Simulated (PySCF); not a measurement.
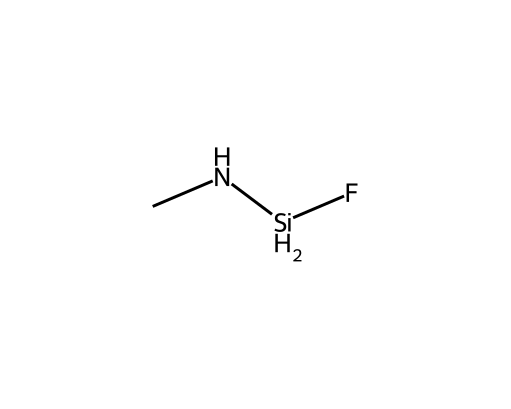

Source: calculation with PySCF.

2D structure.

> Transcribe the drawing into SMILES.

CN[SiH2]F

> What is the molecular formula?

CH6FNSi.

Time and hardware: the PBE0-D3(BJ)/def2-SVP geometry optimisation behind this (10 atoms in its input) needed 12 s on one thread (processor not recorded).
